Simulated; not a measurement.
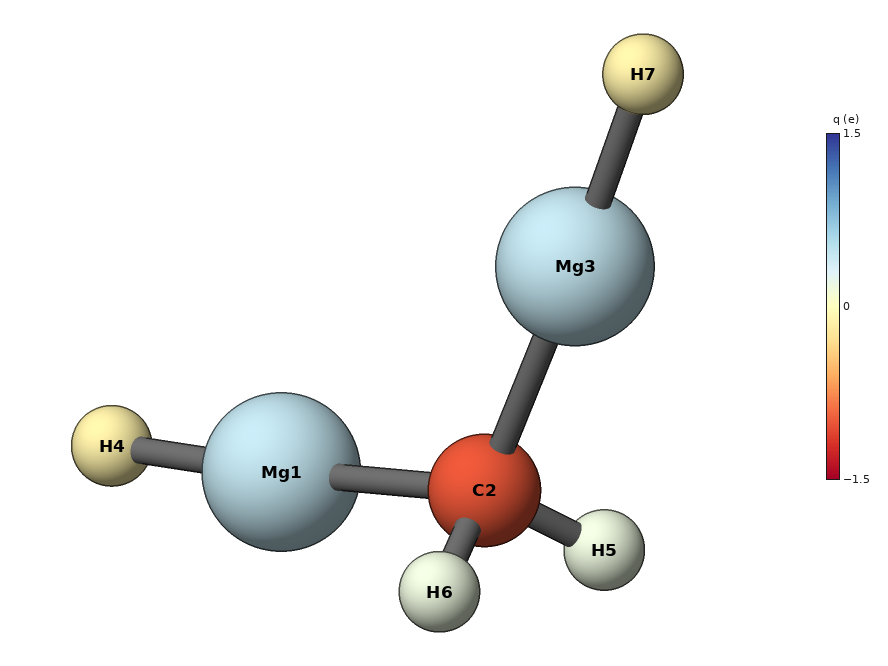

Atoms are coloured by their Mulliken charges. Computed geometry: PBE0-D4/def2-TZVP optimisation. No frequency run is at hand to confirm it as a minimum. Method: RKS PBE0-D4/def2-TZVP.

Question: Which atom carries the highest charge (most positive or least negative)?

Answer: Mg1, Mg3 (0.46 e).

Question: And the lowest?

Answer: C2 (−1.00 e).

List the Mulliken charges.

| atom | value (e) |
| --- | --- |
| Mg1 | 0.46 |
| C2 | −1.00 |
| Mg3 | 0.46 |
| H4 | −0.13 |
| H5 | 0.17 |
| H6 | 0.17 |
| H7 | −0.13 |

Mulliken values depend strongly on the basis set and can even reverse the polarity of a bond.

Timing: the PBE0-D4/def2-TZVP run behind this (7 atoms in its input) needed 8 s of wall time on 2 threads of Arm Neoverse V2. The host was shared, so the time is rough. The program was a development build.
